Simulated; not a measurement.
**Two runs on SiN2H5OF**

System: SiN2H5OF, SMILES N[Si](N)(O)F.
Method of the first run: RKS PBE0-D4/def2-TZVPP.

The geometry comes from this level: PBE0-D4/def2-TZVP. Text and figures count atoms from 1; the logs count them from 0 in places.

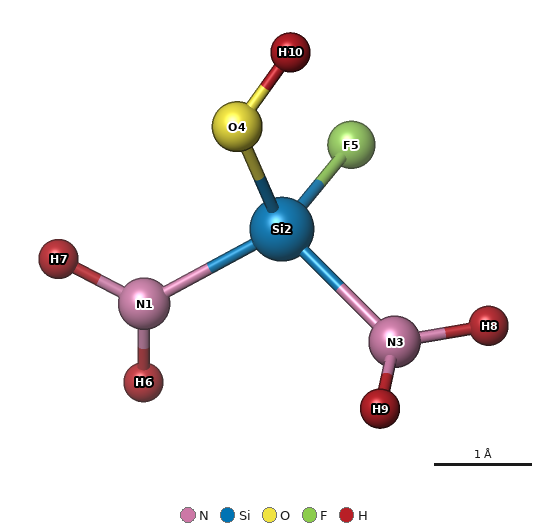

Fig. 1: The structure as given in the input (ball-and-stick view, seen at a tilt; atoms are numbered from 1 in the order of the input). Bond lengths as drawn: F–Si 1.60 Å, H–N 1.00 to 1.01 Å, H–O 0.96 Å, N–Si 1.68 to 1.69 Å and O–Si 1.64 Å.

Input, the first run:
```yaml
crystal:
  periodic: [false, false, false]
  atoms:
    - {symbol: N, position_ang: [-0.415753, 1.495419, -0.024829]}
    - {symbol: Si, position_ang: [0.063393, -0.096398, -0.298275]}
    - {symbol: N, position_ang: [-0.488663, -1.065147, 0.977805]}
    - {symbol: O, position_ang: [1.670979, 0.022602, -0.585141]}
    - {symbol: F, position_ang: [-0.553869, -0.827115, -1.586609]}
    - {symbol: H, position_ang: [-1.328326, 1.723125, 0.327296]}
    - {symbol: H, position_ang: [0.046591, 2.271965, -0.464079]}
    - {symbol: H, position_ang: [-0.741180, -2.027080, 0.831054]}
    - {symbol: H, position_ang: [-0.238858, -0.873712, 1.932481]}
    - {symbol: H, position_ang: [2.068785, -0.674859, -1.106904]}
basis:
  gaussian: {orbitals: def2-TZVPP}
hamiltonian: {xc: pbe0, dispersion: d4}
output: {orbitals: {seedname: orbitals}}
```

Hardware: 4 CPU threads, shared host.

Output (the first run):
```
Functional definition: PBE0
  parameter a = 0.25
  parameter kappa = 0.804
  parameter beta = 0.06672455060314922
  exchange = (1 - a)*pbe_x(kappa = kappa, mu = beta*pi^2/3) + a*exact_x
  correlation = pbe_c(beta = beta)
1203 factors; their error is unknown
mean field evaluation 1: about -15686.2685 eV, gradient 9.4e1 eV
mean field evaluation 2: about -15674.2315 eV, gradient 1.2e2 eV
mean field evaluation 4: about -15700.7552 eV, gradient 6.1e0 eV
mean field evaluation 8: about -15700.8085 eV, gradient 6.1e-2 eV
mean field evaluation 16: about -15700.8486 eV, gradient 3.1e-5 eV
mean field -15700.84860391 eV, -576.9955437762 hartree, gradient 3.1e-5 eV, S^2 0.000000; 0 other end points of the search recorded, 0 dependent functions left out
reference -15700.84863291 eV, -576.9955448421 hartree; 25, 25 occupied and 211, 211 virtual orbitals, 1203 factors
Total energy: -15701.01721977 eV, -577.0017402949 hartree
```

For the second run the input was changed thus:
```diff
-  gaussian: {orbitals: def2-TZVPP}
+  gaussian: {orbitals: "def2-QZVPP.json"}
```

How does the second run compare with the first run?

The total energy of the second run is 17.6 kcal/mol lower, which measures the change of settings and not a stability. The HOMO goes from −7.67 to −7.74 eV. The LUMO goes from 0.74 to 0.31 eV. The basis functions go from 236 to 448.

Output (the second run):
```
Functional definition: PBE0
  parameter a = 0.25
  parameter kappa = 0.804
  parameter beta = 0.06672455060314922
  exchange = (1 - a)*pbe_x(kappa = kappa, mu = beta*pi^2/3) + a*exact_x
  correlation = pbe_c(beta = beta)
1410 factors; their error is unknown
mean field evaluation 1: about -15686.1519 eV, gradient 9.7e1 eV
mean field evaluation 2: about -15671.7775 eV, gradient 1.3e2 eV
mean field evaluation 4: about -15701.5328 eV, gradient 7.0e0 eV
mean field evaluation 8: about -15701.6006 eV, gradient 8.0e-2 eV
mean field evaluation 16: about -15701.6110 eV, gradient 5.5e-5 eV
mean field -15701.61101592 eV, -577.0235619010 hartree, gradient 5.5e-5 eV, S^2 0.000000; 0 other end points of the search recorded, 0 dependent functions left out
reference -15701.61104965 eV, -577.0235631406 hartree; 25, 25 occupied and 423, 423 virtual orbitals, 1410 factors
Total energy: -15701.77963651 eV, -577.0297585933 hartree
```

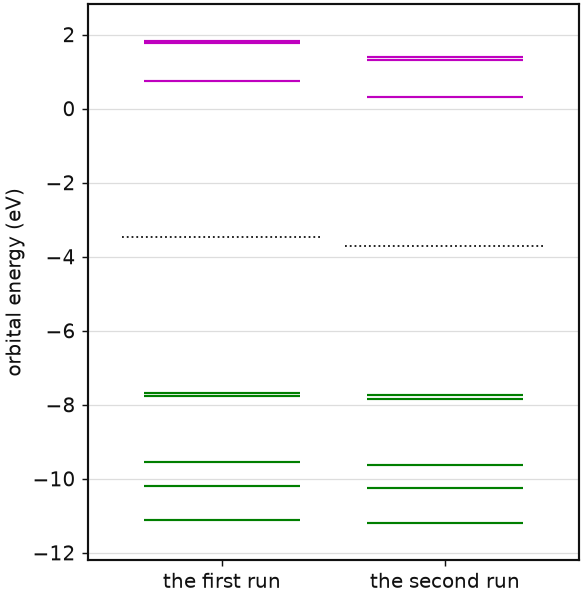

Fig. 2: The five highest filled and three lowest empty orbital energies of the two runs; the dotted lines part filled from empty levels. The HOMO–LUMO gap is 8.41 eV in the first run and 8.05 eV in the second run.

The two runs side by side:

```csv
quantity,the first run,the second run
outcome,converged,converged
total energy (hartree),−577.001740,−577.029759
HOMO (eV),−7.67,−7.74
LUMO (eV),0.74,0.31
basis functions,236,448
wall time (shared host),1.8 s,4.7 s
```
